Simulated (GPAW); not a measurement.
# Ethenedithiol between two Ir chains: one junction, four ways to compute it

The conductance of ethenedithiol between two Ir chains at zero bias, for electrons of each energy, on one geometry (GPAW), by PBE and DZP basis; PBE and SZP basis; PBE and SZ basis; RPBE and DZP basis. SZ, SZP and DZP are atomic-orbital bases of growing size. The atoms stand where they were built, without relaxation. Spin–orbit coupling is left out. Both spins are treated alike.

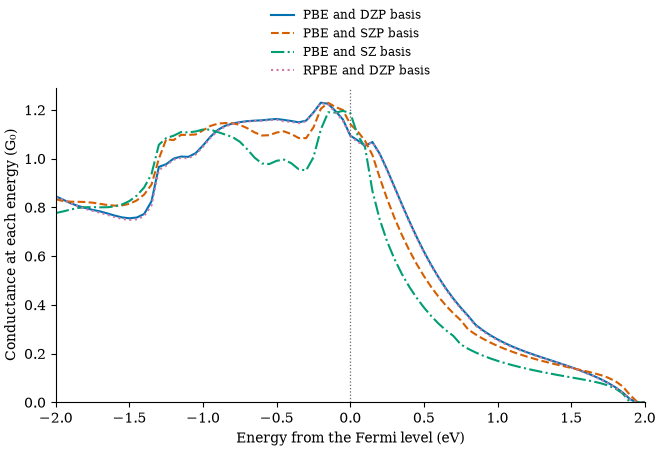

| run | conductance at the Fermi level (G₀ = 2e²/h) |
| --- | --- |
| PBE and DZP basis | 1.09 |
| PBE and SZP basis | 1.14 |
| PBE and SZ basis | 1.19 |
| RPBE and DZP basis | 1.09 |

At the Fermi level the conductances lie within 9 % of each other. Over the whole window the curves differ from the first one by 0.06, 0.12 and 0.00 (root mean square). The largest difference from the first one anywhere in the window is 0.30 G₀.

Measured cost of this study's runs, whether or not they are used above (GPAW, transmission, HIr7CS, 20 atoms, k-mesh 1×1×2, transverse mesh 1×1), all on 1 thread of Arm Neoverse V2, shared host:

| level | basis | wall time |
| --- | --- | --- |
| PBE, LCAO | dzp | 2.7 min |
| PBE, LCAO | szp(dzp) | 1.7 min |
| PBE, LCAO | sz(dzp) | 81 s |
| RPBE, LCAO | dzp | 2.7 min |
